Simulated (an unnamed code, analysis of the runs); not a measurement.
# linear Nb chain: one bond drawn out, part 2 of 4

How fast does the current decay across a gap in a linear Nb chain?

unnamed code; DFT revPBE, plane waves, PAW; relaxation of a chain's period (the session's first sound run).

So far. Step 2 (Relaxing the period): The cell's length comes to 2.325 Å with no moment. That is -24 % against the start, more than a small adjustment.

## Step 3: The perfect wire

This step: DFT revPBE, plane waves, PAW; channels and complex bands of a perfect chain (unnamed code).

At the relaxed period the Bloch states of the perfect chain are found at each energy: those that move forward count the open channels, and those that decay describe how a disturbance dies away inside the wire itself. An energy step of 0.035 eV is under the 0.039 eV that the program asks for its thermal average at 300 K.

Contents of input.yaml:

```yaml
crystal:
  lattice:
    - [7.5, 0.0, 0.0]
    - [0.0, 7.5, 0.0]
    - [0.0, 0.0, 2.3252542229]
  atoms:
    - { symbol: Nb, position: [0.5, 0.5, 0.0] }
kpoints:
  mp_grid: { grid: [1, 1, 35] }
scf:
  occupations: { method: fermi_dirac, width: 0.05 }
hamiltonian:
  xc: revpbe
output:
  transmission:
    e_range: [-2, 2]
    de: 0.035
    kmesh: [1, 1]
    reduced_basis: true
    leads: [[0, 0]]
```

Started as:

```bash
> dft run input.yaml --threads 4 --pin off --max-ram 8192MiB --backend cpu --events-out ev --progress --plain --runs-dir out
```

Numbers of over 12 decimals in the logs are rounded to 6 here.

The log of the run:

```text
[...]
Crystal: 1 atoms, lattice volume = 130.796 Å³
Basis set: ecut = 420 eV, 2527 PW (Γ)
Bands: 11, of which v1, the nominal top of the filled ones, is band 7 counted from 1 (6 counted from 0)
Symmetry: 16 space group operations
[...]
k-points: 18 of 35
[...]
SCF iter   1: F=—  HF=-4553.051395 eV  |F-HF|=—  |Δ(HF+E_count)|=         —  Δρ=7.26e-3  dr2=8.85e-2  ethr=1.77e-3  ⟨swp⟩=6.0  Hψ=1253  notcnv=0
[...]
SCF iter   7: F=-4553.037734 eV  HF=-4553.037734 eV  |F-HF|=1.40e-9  |Δ(HF+E_count)|=   9.33e-8  Δρ=2.28e-6  dr2=1.11e-8  ethr=7.69e-10  ⟨swp⟩=4.9  Hψ=779  notcnv=0
SCF 1 converged in 7 iterations: F = -4553.037734 eV  dr2 = 1.11e-8
[...]
transmission: 3 of 18 steps passed
transmission: 6 of 18 steps passed
[...]
transmission: 18 of 18 steps passed
SCF converged after 7 iterations
Free energy (F): -4553.037734 eV
[...]
Internal energy: -4553.020059 eV  (E = F + TS)
E sigma→0 (E₀):  -4553.028897 eV
Entropy (-TS):   -0.017675 eV (-17.675 meV/atom)
Fermi energy:    -0.927365 eV
[...]
--- Band table (eV; the first three rows and the last of 18) ---
  k-point 0: bands = [... 3 lower, -29.5942, -4.1457, -2.3822, -1.3614, -1.3137, 1.1090, 1.1090, 3.1603]
  k-point 1: bands = [... 3 lower, -29.6363, -4.0629, -2.3615, -1.3465, -1.2990, 1.0967, 1.0967, 3.1825]
  k-point 2: bands = [... 3 lower, -29.7601, -3.8172, -2.2994, -1.3020, -1.2552, 1.0530, 1.0530, 3.2493]
  k-point 17: bands = [... 3 lower, -31.5201, -3.5909, -3.5909, 1.0528, 1.0605, 2.3615, 4.7181, 8.0873]
--- Transmission ---
  basis      : 497 plane waves across, 3 finite elements along
  points     : 1, standing for a mesh of 1 x 1
  filling    : by the input's occupations and mesh, since the crystals that have channels conduct as metals do. If one of these is a semiconductor, that mesh has misplaced its level
  energies   : 115 from -2.000000 to 1.990000 eV about the Fermi level, 0.035000 eV apart; the leads are filled to 0.000000 eV, and channels, transmission and decay are at -0.005000 eV
  crystal 0  : Nb1, at the sites [0, 0], period 2.3253 Å: whole cells are its period
    offset         : up to 0.0000 Å between an atom of the period and one for which it stands
    filled         : 20.3 meV over the level at which it is neutral
    channels       : 6.000000e0 a spin
    conductance    : 8.2646e14 S/m² at 300 K; may be off by some 0.0 % by where its bands' edges are placed, 0.0 % from the distance to neutral
```

It took 4.5 s on 4 threads of Intel Xeon 6975P-C (Granite Rapids), shared host; peak memory 0.53 GiB.

This step gave:

- energy at zero smearing: -4553.0289 eV
- channels at the energy nearest the Fermi level, one spin: 6
- conductance of the lead as this run defines it: 6.000 G₀
- band gap: 0 eV

Table of open channels of the lead, one spin by energy, zero at the Fermi level:

```
energy (eV)  open channels of the lead, one spin
     -2.000                                    3
     -1.510                                    3
     -0.985                                    4
     -0.495                                    4
     -0.005                                    6
      0.485                                    6
      1.010                                    6
      1.500                                    6
```

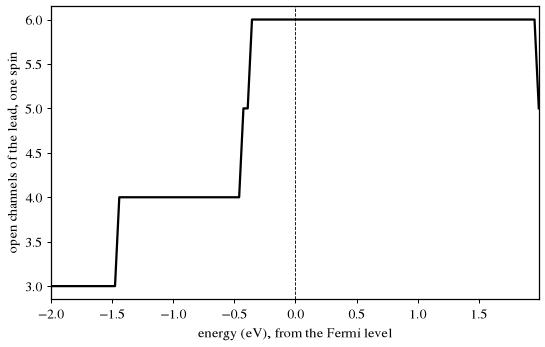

Open channels of the lead, one spin against energy.

The slowest values at each energy, most degenerate partners merged, listed up to 1.5 1/Å. The Im kz of the slowest decaying states by energy, zero at the Fermi level:

```
energy (eV)  decay 1 (Å⁻¹)  decay 2 (Å⁻¹)  decay 3 (Å⁻¹)  decay 4 (Å⁻¹)
     -2.000          0.395          0.758          0.774           1.17
     -1.510          0.126          0.635          0.653           1.11
     -0.985          0.461          0.483           1.04           1.17
     -0.495          0.156          0.209          0.975           1.11
     -0.005          0.902           1.05           1.21           1.36
      0.485          0.821          0.983           1.15           1.31
      1.010          0.721          0.908           1.08           1.26
      1.500          0.606          0.833           1.02           1.21
```

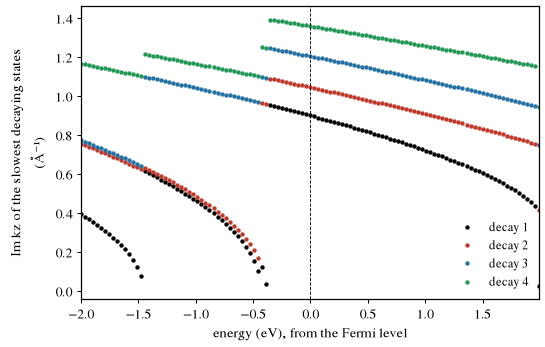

Im kz of the slowest decaying states against energy.

By hand: the program gives 8.2646 × 10^14 S/m² over the cell's cross-section of 56.25 Å² = 5.625 × 10^-19 m², so one cell conducts 4.649 × 10^-4 S. Divided by G0 = 2e²/h = 7.748 × 10^-5 S this is 6.00 G0, a resistance of 2.15 kΩ.

At the computed energy nearest the Fermi level there are 6 channels a spin, and the thermal average gives 6.00 G₀.

## Step 4: Transmission, stretch of the bond -0.2 Å, k-mesh 1×1×5

This step: DFT revPBE, plane waves, PAW; transmission of a junction in a chain (unnamed code).

System of this step: linear Nb chain. The cell holds 12 atoms: 12 Nb. Cell: a = 7.500 Å, b = 7.500 Å, c = 27.703 Å, α = 90.0°, β = 90.0°, γ = 90.0°. Vacuum lies along a and b. The structure's axis is c.

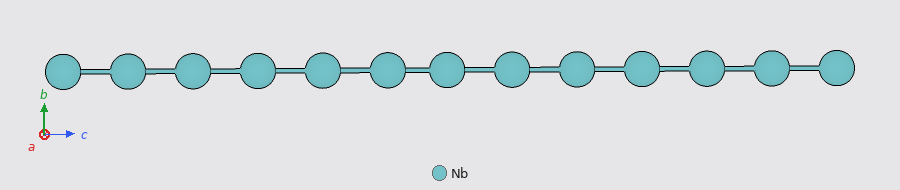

The cell of this step (niobium teal). Some periodic images of atoms are drawn too.

The cell is now read as a scatterer between two semi-infinite leads, named by two sites one period apart. The scattering states in its self-consistent potential are matched to the leads' states at each energy. One point across is taken, as for a wire in vacuum.

Contents of input.yaml:

```yaml
crystal:
  lattice:
    - [7.5, 0.0, 0.0]
    - [0.0, 7.5, 0.0]
    - [0.0, 0.0, 27.7030506747]
  atoms:
    - { symbol: Nb, position: [0.5, 0.5, 0.0] }
    - { symbol: Nb, position: [0.5, 0.5, 0.083934952] }
    - { symbol: Nb, position: [0.5, 0.5, 0.167869904] }
    - { symbol: Nb, position: [0.5, 0.5, 0.251804855] }
    - { symbol: Nb, position: [0.5, 0.5, 0.335739807] }
    - { symbol: Nb, position: [0.5, 0.5, 0.419674759] }
    - { symbol: Nb, position: [0.5, 0.5, 0.496390289] }
    - { symbol: Nb, position: [0.5, 0.5, 0.580325241] }
    - { symbol: Nb, position: [0.5, 0.5, 0.664260193] }
    - { symbol: Nb, position: [0.5, 0.5, 0.748195145] }
    - { symbol: Nb, position: [0.5, 0.5, 0.832130096] }
    - { symbol: Nb, position: [0.5, 0.5, 0.916065048] }
kpoints:
  mp_grid: { grid: [1, 1, 5] }
scf:
  occupations: { method: fermi_dirac, width: 0.05 }
hamiltonian:
  xc: revpbe
output:
  transmission:
    e_range: [-2, 2]
    de: 0.035
    kmesh: [1, 1]
    reduced_basis: true
    leads: [[11, 0]]
  dos: { projected: true, e_range: [-4, 3] }
  write_potential: true
  write_density: true
  volumetric_format: npy
```

The log of the run:

```text
[...]
Crystal: 12 atoms, lattice volume = 1558.297 Å³
Basis set: ecut = 420 eV, 30429 PW (Γ)
Bands: 94, of which v1, the nominal top of the filled ones, is band 78 counted from 1 (77 counted from 0)
Symmetry: 16 space group operations
[...]
k-points: 3 of 5
[...]
SCF iter   1: F=—  HF=-54636.425516 eV  |F-HF|=—  |Δ(HF+E_count)|=         —  Δρ=8.43e-3  dr2=1.66e0  ethr=1.77e-3  ⟨swp⟩=7.0  Hψ=1083  notcnv=0
[...]
SCF iter  10: F=-54636.222200 eV  HF=-54636.222200 eV  |F-HF|=6.86e-8  |Δ(HF+E_count)|=   3.75e-7  Δρ=1.18e-6  dr2=2.97e-8  ethr=6.41e-11  ⟨swp⟩=8.0  Hψ=826  notcnv=0
SCF 1 converged in 10 iterations: F = -54636.222200 eV  dr2 = 2.97e-8
[...]
transmission: 35 of 210 steps passed
transmission: 70 of 210 steps passed
[...]
transmission: 210 of 210 steps passed
WARN: The output density's exchange-correlation potential varies sharply where the density is thin. Do not read a vacuum level from v_tot or v_xc, or from such a field of the output density. On a cell that repeats whose density bears no net charge and no dipole along the vacuum's axis use v_es (v_loc + v_h of the components); under efield.dipole_correction with no amplitude use v_es + v_field, which holds any externa [...]
SCF converged after 10 iterations
Free energy (F): -54636.222200 eV
[...]
Internal energy: -54635.968014 eV  (E = F + TS)
E sigma→0 (E₀):  -54636.095107 eV
Entropy (-TS):   -0.254186 eV (-21.182 meV/atom)
Fermi energy:    -0.909970 eV
[...]
--- Band table (eV) ---
  k-point 0: bands = [... 74 lower, -1.1704, -1.1606, -1.0733, -1.0733, -0.8676, -0.8388, -0.8274, -0.8248, ... 12 higher]
  k-point 1: bands = [... 74 lower, -1.1208, -1.0275, -0.9451, -0.9042, -0.9035, -0.8321, -0.8321, -0.7537, ... 12 higher]
  k-point 2: bands = [... 74 lower, -1.1039, -1.0601, -1.0258, -0.9826, -0.6511, -0.6146, -0.5545, -0.5545, ... 12 higher]
--- Transmission ---
  basis      : 497 plane waves across, 35 finite elements along
  points     : 1, standing for a mesh of 1 x 1
[...]
crystal 0  : Nb1, at the sites [11, 0], period 2.3253 Å, over 27.90 Å; its Hamiltonian steps by up to 1.5 meV
[...]
filled         : 0.6 meV over the level at which it is neutral
    channels       : 6.000000e0 a spin
[...]
junction   : crystal 0 to crystal 0, -0.46 to 24.91 Å
    transmission   : 5.730163e0 a spin
    error estimate : 2.409180e-3 a spin from the reduction of the transverse basis, at the most 3.810226e-3 at -0.285000 eV
    conductance    : 7.8868e14 S/m² at 300 K (7.8864e14 on every other energy)
    error estimate : 0.0 % from the energy spacing and 0.0 % from band edges of the leads and from resonances (wavevectors taken as independent; lower de), 0.0 % from the reduction of the transverse basis, 0.0 % from the steps of its leads' Hamiltonians or their offsets (lay more layers), 0.0 % from the distance to neutral
    resistance     : 5.7980e-5 Ω µm² beyond half of each lead's own
```

Elapsed: 25 s, on 4 threads; peak memory 2.4 GiB; 92 s of CPU time.

Numbers from this step:

```yaml
energy_at_zero_smearing: -54636.0951 eV
transmission_at_the_energy_nearest_the_fermi_level_one_spin: 5.730
step_of_the_lead_s_hamiltonian: 1.5 meV
conductance_of_the_junction: 5.726 G₀
```

Table of transmission, one spin by energy, zero at the Fermi level:

```
energy (eV)  transmission, one spin
    -2.0000                    2.67
    -1.7550                    2.75
    -1.5100                    2.60
    -1.2650                    3.55
    -0.9850                    3.69
    -0.7400                    3.74
    -0.4950                    3.78
    -0.2500                    5.55
    -0.0050                    5.73
     0.2400                    5.66
     0.4850                    5.60
     0.7650                    5.51
     1.0100                    5.38
     1.2550                    5.25
     1.5000                    5.12
     1.7450                    4.92
```

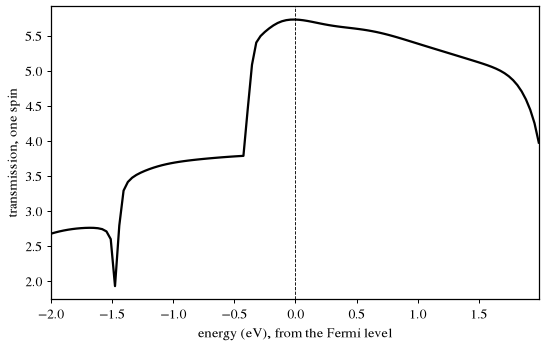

Transmission, one spin against energy.

Table of open channels of the lead, one spin by energy, zero at the Fermi level:

```csv
energy (eV),"open channels of the lead, one spin"
-2.000,3
-1.510,3
-0.985,4
-0.495,4
-0.005,6
0.485,6
1.010,6
1.500,6
```

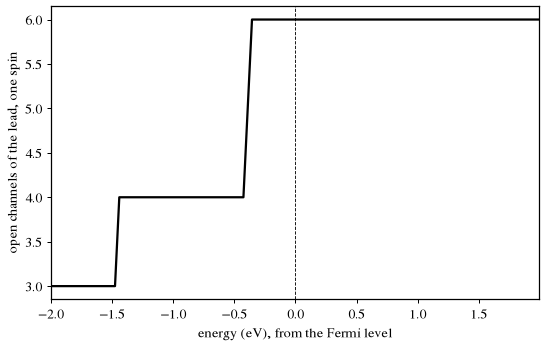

Open channels of the lead, one spin, plotted against energy.

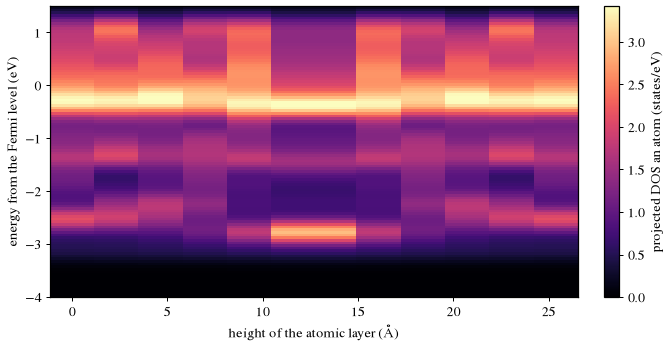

Projected DOS an atom over height of the atomic layer and energy from the Fermi level. Layers: Nb Nb Nb Nb Nb Nb Nb Nb Nb Nb Nb Nb (hydrogen named only where alone); broadened by a Gaussian of 0.15 eV, since few k-points sample the long cell.

By hand: the program gives 7.8868 × 10^14 S/m² over the cell's cross-section of 56.25 Å² = 5.625 × 10^-19 m², so one cell conducts 4.436 × 10^-4 S. Divided by G0 = 2e²/h = 7.748 × 10^-5 S this is 5.73 G0, a resistance of 2.25 kΩ.

The conductance is 5.73 G₀, with 6 channels a spin open in the lead. The lead's Hamiltonian steps by 1.5 meV, which the program lets pass, though it counts in the error estimate.

## Step 5: The open system, stretch of the bond 0.3 Å, k-mesh 1×1×5

The bond is now opened by 0.3 Å, the other bonds kept.

The cell differs from the one that the last finished run ended in (c 27.703 → 28.203 Å).

input.yaml, the sections that differ from step 4:

```yaml
crystal:
  lattice:
    - [7.5, 0.0, 0.0]
    - [0.0, 7.5, 0.0]
    - [0.0, 0.0, 28.2030506747]
  atoms:
    - { symbol: Nb, position: [0.5, 0.5, 0.0] }
    - { symbol: Nb, position: [0.5, 0.5, 0.082446904] }
    - { symbol: Nb, position: [0.5, 0.5, 0.164893809] }
    - { symbol: Nb, position: [0.5, 0.5, 0.247340713] }
    - { symbol: Nb, position: [0.5, 0.5, 0.329787618] }
    - { symbol: Nb, position: [0.5, 0.5, 0.412234522] }
    - { symbol: Nb, position: [0.5, 0.5, 0.505318574] }
    - { symbol: Nb, position: [0.5, 0.5, 0.587765478] }
    - { symbol: Nb, position: [0.5, 0.5, 0.670212382] }
    - { symbol: Nb, position: [0.5, 0.5, 0.752659287] }
    - { symbol: Nb, position: [0.5, 0.5, 0.835106191] }
    - { symbol: Nb, position: [0.5, 0.5, 0.917553096] }
# kpoints, scf, hamiltonian, output: as in step 4
```

The log of the run:

```text
[...]
Crystal: 12 atoms, lattice volume = 1586.422 Å³
Basis set: ecut = 420 eV, 31071 PW (Γ)
Bands: 94, of which v1, the nominal top of the filled ones, is band 78 counted from 1 (77 counted from 0)
Symmetry: 16 space group operations
[...]
k-points: 3 of 5
[...]
SCF iter   1: F=—  HF=-54636.525999 eV  |F-HF|=—  |Δ(HF+E_count)|=         —  Δρ=9.46e-3  dr2=7.29e0  ethr=1.77e-3  ⟨swp⟩=6.7  Hψ=1085  notcnv=0
[...]
SCF iter  11: F=-54636.221095 eV  HF=-54636.221095 eV  |F-HF|=1.88e-8  |Δ(HF+E_count)|=   8.62e-8  Δρ=9.25e-7  dr2=4.03e-8  ethr=6.41e-11  ⟨swp⟩=1.0  Hψ=657  notcnv=0
SCF 1 converged in 11 iterations: F = -54636.221095 eV  dr2 = 4.03e-8
[...]
transmission: 35 of 210 steps passed
transmission: 70 of 210 steps passed
[...]
transmission: 210 of 210 steps passed
[...]
SCF converged after 11 iterations
Free energy (F): -54636.221095 eV
[...]
Internal energy: -54635.959956 eV  (E = F + TS)
E sigma→0 (E₀):  -54636.090526 eV
Entropy (-TS):   -0.261138 eV (-21.762 meV/atom)
Fermi energy:    -0.950035 eV
[...]
--- Band table (eV) ---
  k-point 0: bands = [... 74 lower, -1.2048, -1.1633, -1.0710, -1.0710, -0.9057, -0.8939, -0.8638, -0.8631, ... 12 higher]
  k-point 1: bands = [... 74 lower, -1.1751, -1.1297, -1.0157, -0.9709, -0.9276, -0.8711, -0.8711, -0.7914, ... 12 higher]
  k-point 2: bands = [... 74 lower, -1.1207, -1.0757, -1.0439, -0.9986, -0.7012, -0.6638, -0.6634, -0.6221, ... 12 higher]
--- Transmission ---
  basis      : 497 plane waves across, 35 finite elements along
  points     : 1, standing for a mesh of 1 x 1
[...]
filled         : 16.2 meV over the level at which it is neutral
    channels       : 6.000000e0 a spin
[...]
junction   : crystal 0 to crystal 0, -0.46 to 25.41 Å
    transmission   : 5.401824e0 a spin
[...]
conductance    : 7.4259e14 S/m² at 300 K (7.4250e14 on every other energy)
[...]
resistance     : 1.3668e-4 Ω µm² beyond half of each lead's own
```

Wall time 26 s (4 threads); peak memory 2.4 GiB.

Numbers from this step:

* energy at zero smearing: -54636.0905 eV
* transmission at the energy nearest the Fermi level, one spin: 5.402
* step of the lead's Hamiltonian: 2.8 meV
* conductance of the junction: 5.391 G₀

The transmission, one spin by energy, zero at the Fermi level:

```
energy (eV)  transmission, one spin
     -2.000                    2.16
     -1.510                    2.50
     -0.985                    3.31
     -0.495                    3.51
     -0.005                    5.40
      0.485                    5.10
      1.010                    4.69
      1.500                    4.52
```

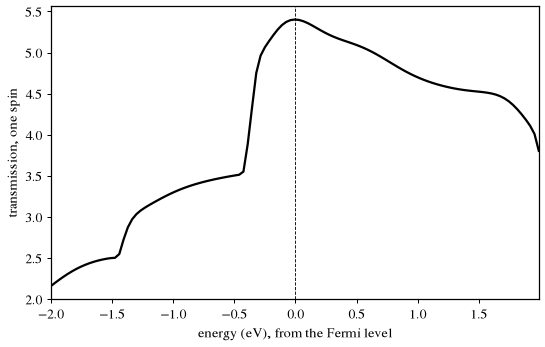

Transmission, one spin, plotted against energy.

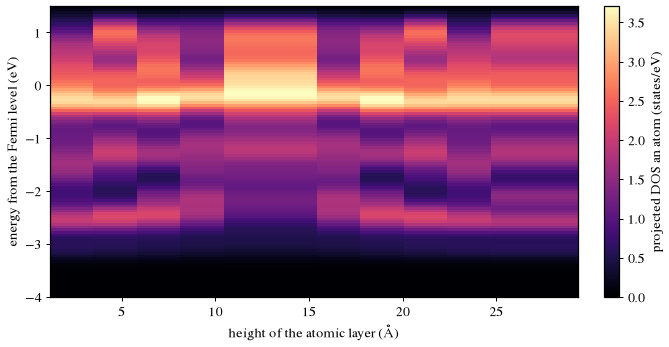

Projected DOS an atom over height of the atomic layer and energy from the Fermi level. Layers: Nb Nb Nb Nb Nb Nb Nb Nb Nb Nb Nb Nb (hydrogen named only where alone); broadened by a Gaussian of 0.15 eV, since few k-points sample the long cell.

The conductance is 5.39 G₀, with 6 channels a spin open in the lead. The conductance is 0.94 times that of the last run that gave one. The lead's Hamiltonian steps by 2.8 meV, which the program lets pass, though it counts in the error estimate.

## Step 6: Conductance and thermopower from T(E)

This step: Landauer integrals over the computed T(E), interpolated linearly between its energies (analysis of the runs above).

Conductance and thermopower are moments of T(E) over the thermal window; sliding the window along E stands for a gate that leaves T(E) rigid.

Numbers from this step:

- conductance at 300 K, interpolated from T(E): 5.390 G₀
- thermopower at 300 K: -0.06665 μV/K
- Lorenz number over L0: 0.9933

T(E) held rigid; rough near sharp steps of T(E). Conductance at 300 K against shift of the leads' level:

```csv
shift of the leads' level (eV),conductance at 300 K (G₀)
-1.50,2.52
-1.25,3.09
-1.00,3.30
-0.75,3.43
-0.50,3.52
-0.25,5.02
0.00,5.39
0.25,5.24
0.50,5.09
0.75,4.90
1.00,4.70
1.25,4.58
1.50,4.52
```

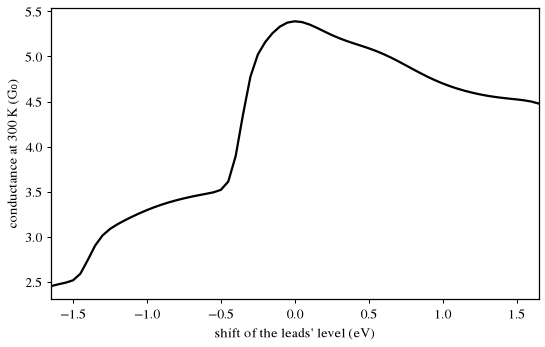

Conductance at 300 K, plotted against shift of the leads' level.

T(E) held rigid; rough near sharp steps of T(E). Thermopower at 300 K against shift of the leads' level:

```csv
shift of the leads' level (eV),thermopower at 300 K (μV/K)
-1.50,-2.76
-1.25,-2.92
-1.00,-1.50
-0.75,-0.831
-0.50,-2.44
-0.25,-5.50
0.00,-0.0667
0.25,1.04
0.50,0.831
0.75,1.32
1.00,1.02
1.25,0.535
1.50,0.297
```

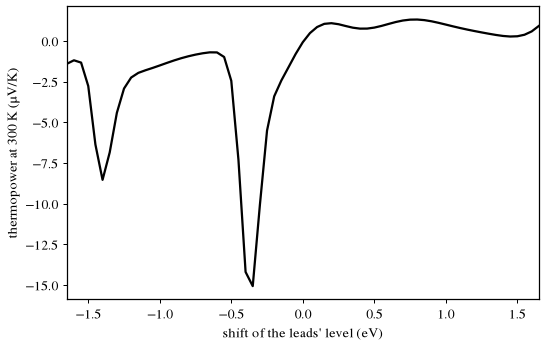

Thermopower at 300 K, plotted against shift of the leads' level.

The two levels move by half the bias each and T(E) is held rigid. Current from the zero-bias T(E) against bias:

```
bias (V)  current from the zero-bias T(E) (μA)
   0.000                                     0
   0.100                                  41.7
   0.200                                  83.3
   0.300                                   124
   0.400                                   165
   0.500                                   205
   0.600                                   245
   0.700                                   282
   0.800                                   318
   0.900                                   353
   1.000                                   386
   1.100                                   419
   1.200                                   452
   1.300                                   485
   1.400                                   518
   1.500                                   550
   1.600                                   582
   1.700                                   614
   1.800                                   646
   1.900                                   677
   2.000                                   708
```

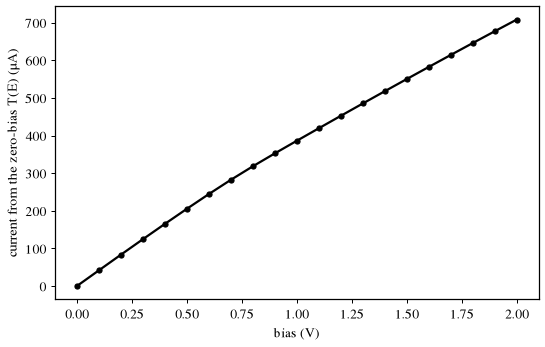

Current from the zero-bias T(E) against bias.

By hand, Mott's formula: S = −(π²k²T/3e) d ln T/dE, and π²k²T/3e = 7.33 μV/K × eV at 300 K. The computed T is 5.37 at -0.075 eV and 5.38 at +0.065 eV, so d ln T/dE ≈ 0.0112 per eV and S ≈ -0.0822 μV/K, against -0.0667 from the integrals.

The thermopower is -0.0667 μV/K. The Lorenz ratio is 0.99, where the Wiedemann-Franz law gives 1. Moving the level by up to 0.1 eV either way gives -1.6 to 0.87 μV/K.

(Continued in part 3 of 4.)

[Logs are printed without paths, hosts, clocks, repeated set-up lines and the standing remarks that a program may print on its own settings, such as how far it seeks lower states.]

[Hosts, paths, dates, database ids (printed as entryN), source tags and the programs' standing remarks are cut or masked in the printed files.]
